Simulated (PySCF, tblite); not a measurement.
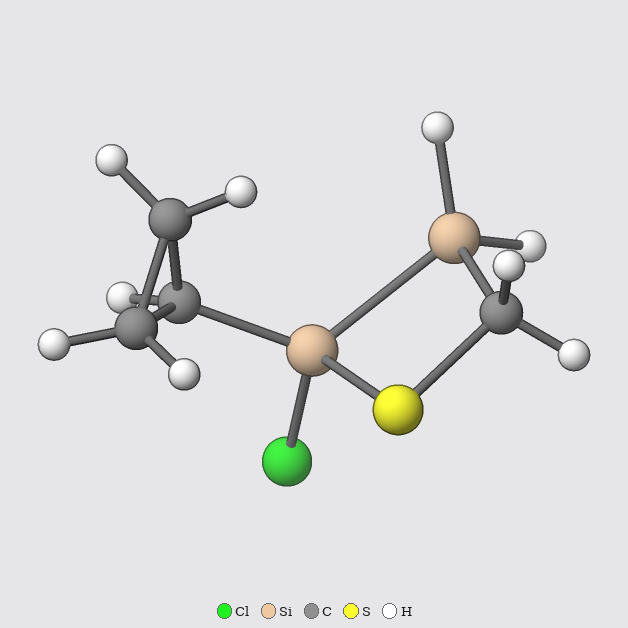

A ball-and-stick model of a molecule.

The geometry was computed by an optimisation with GFN2-xTB. A GFN2-xTB frequency run at this geometry shows a minimum.

Identify the structure.

The molecule is C4H9ClSSi2. Its SMILES string is `Cl[Si@]1(C2CC2)[SiH2]CS1`. Independent rings (smallest set): 1 of 3 members, 1 of 4 members. Among its groups: Si–H bond. This geometry has C1 symmetry. Coordination, clear cases only: 1 C tetrahedral; 1 S bent.

The parts below concern this one geometry. Atoms keep their numbers from picture to picture.

### Geometry

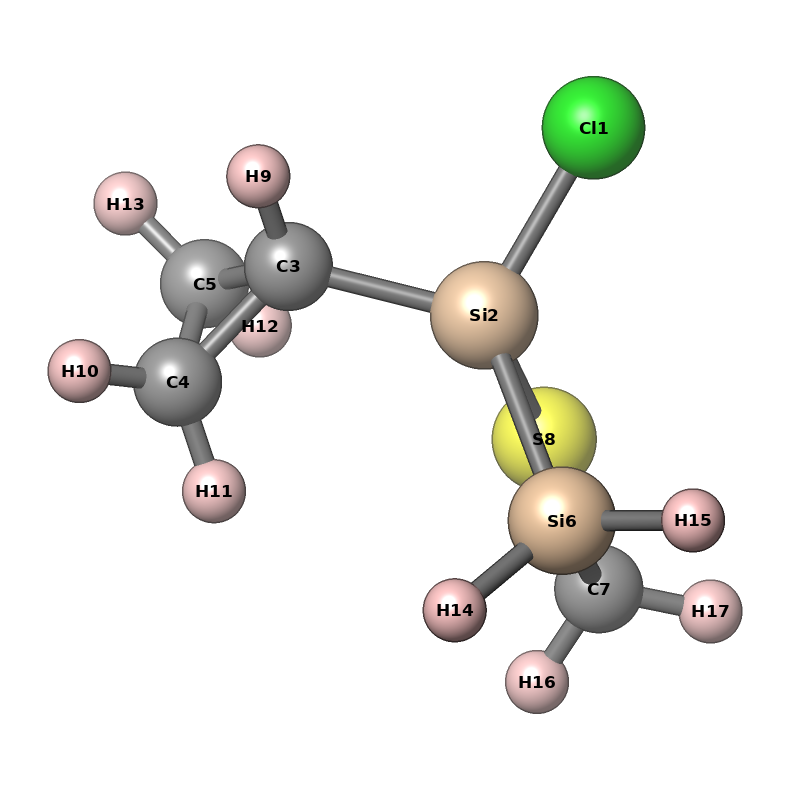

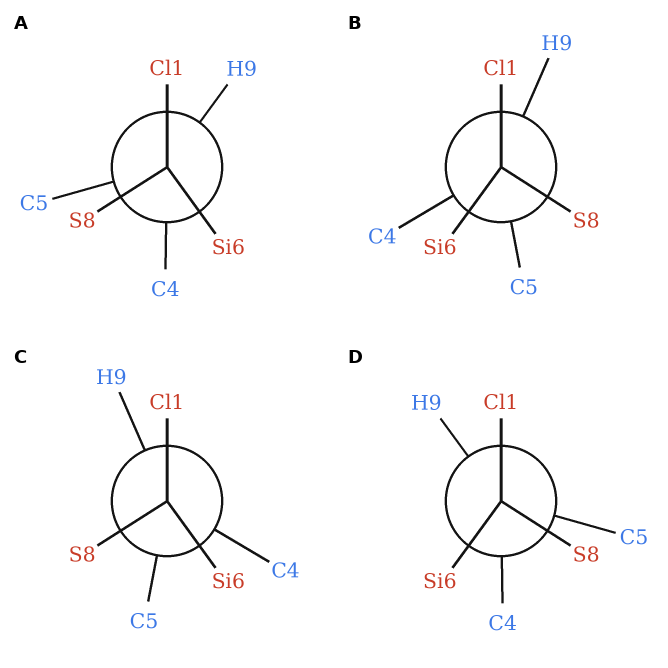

Depth is shown by fading: the farther an atom, the more it takes the colour of the background. Bonds that would overlap in a projection are set slightly apart. A GFN2-xTB frequency run at this geometry shows a minimum.

Which Newman projection shows the view along Si2–C3, with Si2 in front?

D. The torsion angle Cl1–Si2–C3–C4 is 179°, antiperiplanar (anti).

### NMR shielding

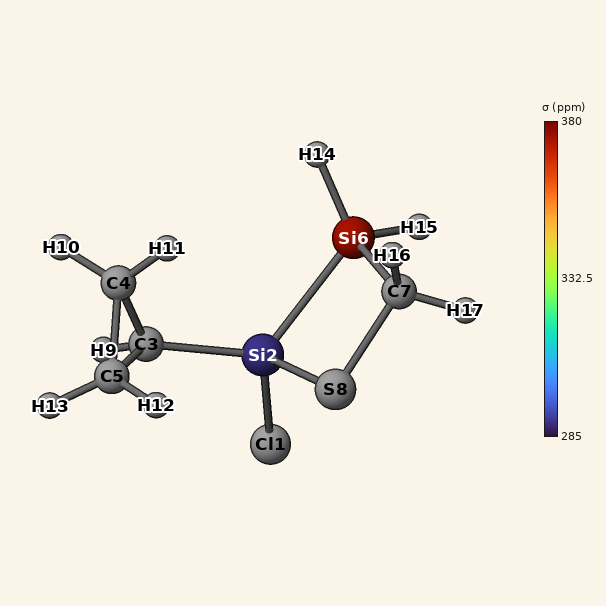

Atoms are coloured by their isotropic NMR shieldings (Si only, the others grey). A GFN2-xTB frequency run at this geometry shows a minimum. Method: GIAO PBE0/pcSseg-1 NMR shielding, non-relativistic, gas phase (PySCF 2.14.0).

List the isotropic NMR shieldings of the Si atoms.

```json
{"atom": "Si2", "σ (ppm)": "289.2"}
{"atom": "Si6", "σ (ppm)": "375.1"}
```

### Electronic properties

A GFN2-xTB frequency run at this geometry shows a minimum. Properties computed with PBE0/pcSseg-1, gas phase (PySCF 2.14.0).

What does the calculation give?

- dipole moment: 2.66 D
- HOMO energy (Kohn–Sham orbital): −7.05 eV
- LUMO energy (Kohn–Sham orbital): −0.73 eV
- HOMO–LUMO gap: 6.31 eV

### Quadrupole coupling

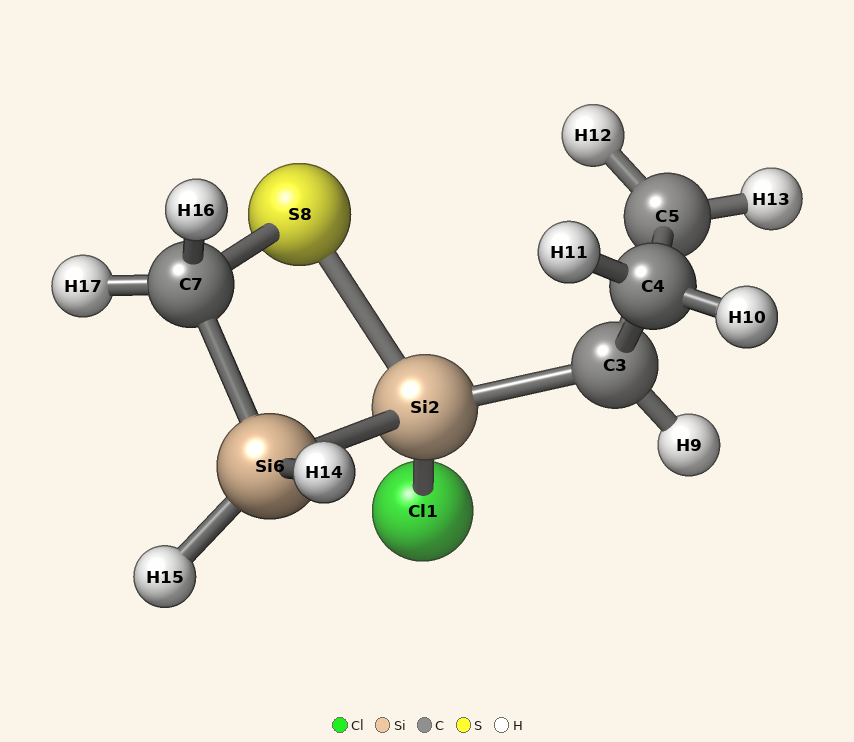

A GFN2-xTB frequency run at this geometry shows a minimum. Electric field gradients from the ground-state density, PBE0/pcSseg-1 (PySCF 2.14.0), non-relativistic apart from any core potentials.

Give the largest field-gradient component, the quadrupole coupling constant and the asymmetry for 35Cl at Cl1 (Q = −81.7 mb), 33S at S8 (Q = −67.81 mb), 2H at H9 (Q = 2.86 mb), 2H at H10 (Q = 2.86 mb).

```tsv
atom	V_zz (a.u.)	e²qQ/h (MHz)	η
Cl1	2.089	−40.1	0.12
S8	−2.118	33.8	0.99
H9	0.326	0.219	0.08
H10	0.332	0.223	0.07
```

### Charges

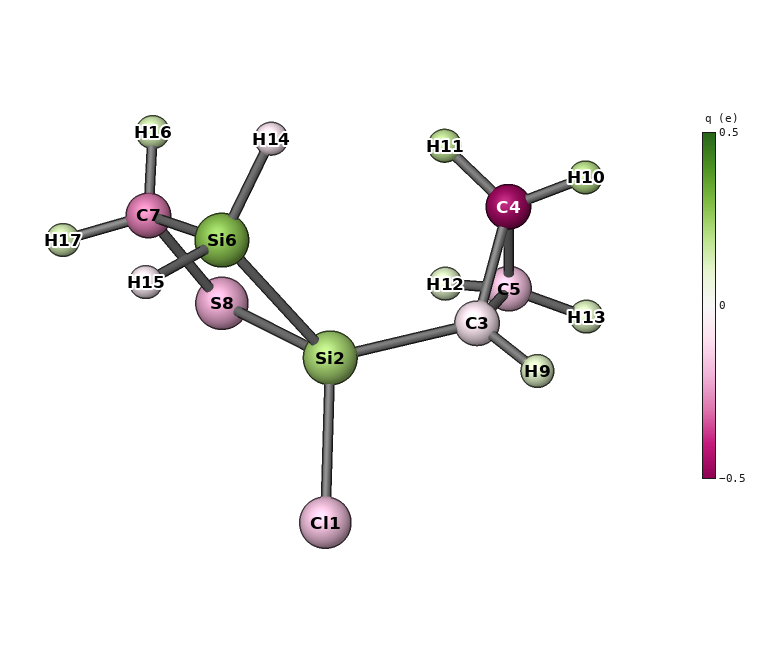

Atoms are coloured by their ESP-fitted charges. A GFN2-xTB frequency run at this geometry shows a minimum. Properties computed with PBE0/pcSseg-1, gas phase (PySCF 2.14.0).

Give the ESP-fitted charges atom by atom.

```csv
atom,value (e)
Cl1,−0.17
Si2,0.23
C3,−0.07
C4,−0.46
C5,−0.17
Si6,0.28
C7,−0.29
S8,−0.22
H9,0.11
H10,0.19
H11,0.18
H12,0.11
H13,0.12
H14,−0.07
H15,−0.06
H16,0.14
H17,0.14
```

The geometry is semi-empirical. Around Si such bond lengths and angles can be off by a tenth of an ångström or more and by several degrees, and values that hang on the shape move with them.

Wall-clock times with 17 atoms in the input: PBE0/pcSseg-1 NMR shielding in PySCF, 3.7 min, on one thread of Intel Xeon at 2.5 GHz. The times give a sense of scale. The hosts were shared, so the times are rough.
